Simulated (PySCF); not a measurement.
## Run report: BH₃O₃, single-point calculation

The run: single-point calculation of BH₃O₃, multiplicity 3. Method and program: r2SCAN/def2-SVPD, UKS (PySCF 2.14.0).

The run did not end well. The geometry is that of the parent species in another charge or spin state. The geometry comes from this level: PBE0-D4/def2-TZVP.

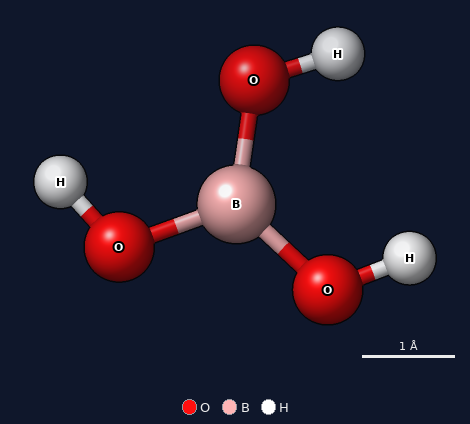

**Figure 1.** The structure as given in the input (ball-and-stick view, seen at a tilt). Bond lengths as drawn: B–O 1.36 to 1.38 Å and H–O 0.96 Å.

The input (job.py):
```python
from pyscf import gto, dft

mol = gto.M(
    atom='''
O   -1.109700   0.802600   0.321900
B   -0.012200  -0.006800   0.228700
O    0.501200  -0.469300   1.400100
O    0.600700  -0.381300  -0.945400
H   -1.457400   1.118600  -0.511500
H    1.266800  -1.028200   1.254500
H    0.210500  -0.035700  -1.748300
''',
    basis='def2-svpd',
    spin=2,
    charge=0,
    verbose=3,
    max_memory=1860,
)

mf = dft.UKS(mol)
mf.xc = 'r2scan'
mf.conv_tol = 1e-10
mf.grids.level = 5
mf.kernel()
if not mf.converged:
    mf = mf.newton().run(mf.mo_coeff, mf.mo_occ)

e_final = mf.e_tot
print('E(%s) = %.9f' % ('R2SCAN', e_final))
```

Run on 1 thread of Arm Neoverse V1, 24 GiB of memory available, shared host.

Launch command:
```bash
OMP_NUM_THREADS=1 python job.py
```

Output:
```
WARN: HOMO -0.0399707155622102 >= LUMO -0.4342898655965

WARN: HOMO -0.0788426762133874 >= LUMO -0.186473745178467

WARN: HOMO -0.0883132724897093 >= LUMO -0.305697136060706

WARN: HOMO -0.0855601124520149 >= LUMO -0.347388914912386

WARN: HOMO -0.082359815700646 >= LUMO -0.345826507528517

WARN: HOMO -0.0856057679185604 >= LUMO -0.348351654195649

WARN: HOMO -0.0850454919387365 >= LUMO -0.352452903091928

WARN: HOMO -0.0850022522676404 >= LUMO -0.352593489197418

WARN: HOMO -0.0856048001170868 >= LUMO -0.352943474472276

WARN: HOMO -0.0855068421629759 >= LUMO -0.353212353205387

WARN: HOMO -0.0866458731406241 >= LUMO -0.353253673907212

WARN: HOMO -0.0860392222354887 >= LUMO -0.354424811942279

WARN: HOMO -0.0858373216991315 >= LUMO -0.35367907844382

WARN: HOMO -0.0856215243579306 >= LUMO -0.354904673947944

WARN: HOMO -0.0856323099501348 >= LUMO -0.354609208250049

WARN: HOMO -0.0857177986744664 >= LUMO -0.354875507724273

WARN: HOMO -0.0859031012343086 >= LUMO -0.354060056460075

WARN: HOMO -0.0857494607587719 >= LUMO -0.353537328699379

WARN: HOMO -0.0862616694237937 >= LUMO -0.354185086491063

WARN: HOMO -0.0854799315507129 >= LUMO -0.354062178458889

WARN: HOMO -0.085716215162067 >= LUMO -0.354404209154133

WARN: HOMO -0.0860714864904293 >= LUMO -0.354041660746576

WARN: HOMO -0.0858077803583934 >= LUMO -0.354097222851213

WARN: HOMO -0.0866363450074821 >= LUMO -0.353348604316964

WARN: HOMO -0.0857601860752504 >= LUMO -0.354522156790346

WARN: HOMO -0.0875266378596122 >= LUMO -0.351573266114066

WARN: HOMO -0.0862358068872529 >= LUMO -0.353629740018963

WARN: HOMO -0.085981089208659 >= LUMO -0.353999215986718

WARN: HOMO -0.0855188513305447 >= LUMO -0.354158939696191

WARN: HOMO -0.08543536363227 >= LUMO -0.354378936084914

WARN: HOMO -0.0854519985531961 >= LUMO -0.353816089568753

WARN: HOMO -0.0856354356466569 >= LUMO -0.354378746478136

WARN: HOMO -0.0859918337360202 >= LUMO -0.353789433533221

WARN: HOMO -0.0858427478658741 >= LUMO -0.353891810999054

WARN: HOMO -0.0861843046337056 >= LUMO -0.354767711966179

WARN: HOMO -0.0861385251111906 >= LUMO -0.354184070969506

WARN: HOMO -0.0860325470521563 >= LUMO -0.353806004035195

WARN: HOMO -0.0860070339168097 >= LUMO -0.354446235878235

WARN: HOMO -0.0857707399014838 >= LUMO -0.35439939764953

WARN: HOMO -0.0859570039460666 >= LUMO -0.35339842557714

WARN: HOMO -0.0856123480645015 >= LUMO -0.354449961871342

WARN: HOMO -0.0855460273653237 >= LUMO -0.353795562922919

WARN: HOMO -0.0847399358857079 >= LUMO -0.352626270274475

WARN: HOMO -0.0853322570300175 >= LUMO -0.352593738689324

WARN: HOMO -0.0861059268103603 >= LUMO -0.352490722131405

WARN: HOMO -0.0868744893595257 >= LUMO -0.351211252949973

WARN: HOMO -0.0876060592631211 >= LUMO -0.349466018116668

WARN: HOMO -0.0863845994444152 >= LUMO -0.353682917705408

WARN: HOMO -0.0859414540018864 >= LUMO -0.353696346471707

WARN: HOMO -0.0854643880987118 >= LUMO -0.354204129168741

SCF not converged.
SCF energy = -251.866418706327 after 50 cycles  <S^2> = 2.0100337  2S+1 = 3.0066817

WARN: HOMO -0.0834162276473962 >= LUMO -0.245453563200812
```

Outcome:

| quantity | value |
| --- | --- |
| outcome | stopped at the time limit |
| basis functions | 113 |
| wall time | 10 min |
| peak memory | 0.99 GiB |

Diagnosis:

The run was cut off by its time limit, so the output is incomplete.
